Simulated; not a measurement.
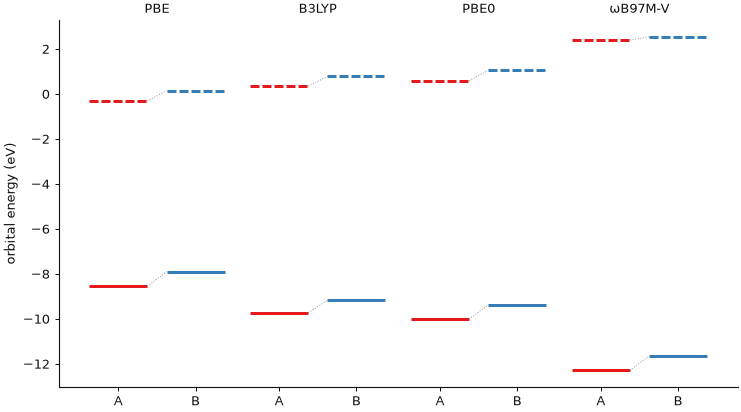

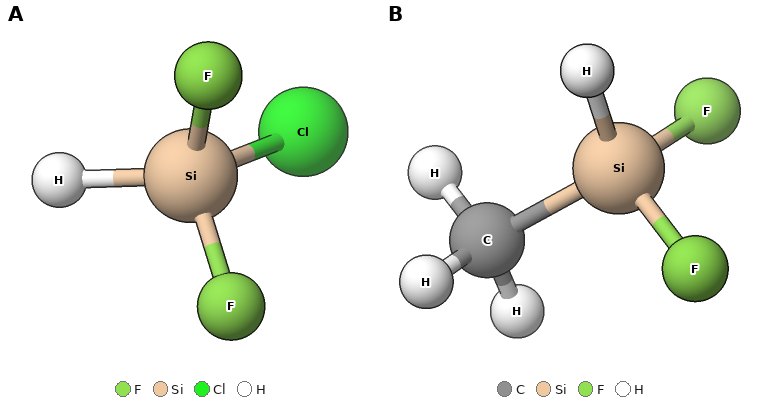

One change: A, SiHClF₂ (SMILES F[SiH](F)Cl), becomes B, CH₄F₂Si (SMILES C[SiH](F)F). Cl on Si is replaced by CH₃. HOMO (solid) and LUMO (dashed) computed in def2-TZVPP at PBE0-D4/def2-TZVP geometries, both minima by their frequencies, gas phase. Empty levels above zero depend strongly on the basis.

> What does the change do to HOMO and LUMO?

PBE: the HOMO rises by 0.64 eV, the LUMO rises by 0.46 eV, and the separation goes from 8.23 to 8.05 eV. B3LYP: the HOMO rises by 0.55 eV, the LUMO rises by 0.43 eV, and the separation goes from 10.07 to 9.95 eV. PBE0: the HOMO rises by 0.64 eV, the LUMO rises by 0.46 eV, and the separation goes from 10.60 to 10.42 eV. ωB97M-V: the HOMO rises by 0.64 eV, the LUMO rises by 0.14 eV, and the separation goes from 14.68 to 14.18 eV.

> Do the functionals agree on the effect?

They agree on the direction for both levels; the HOMO shift lies between 0.55 and 0.64 eV and the LUMO shift between 0.14 and 0.46 eV, while the separations themselves differ by up to 6.5 eV between functionals.
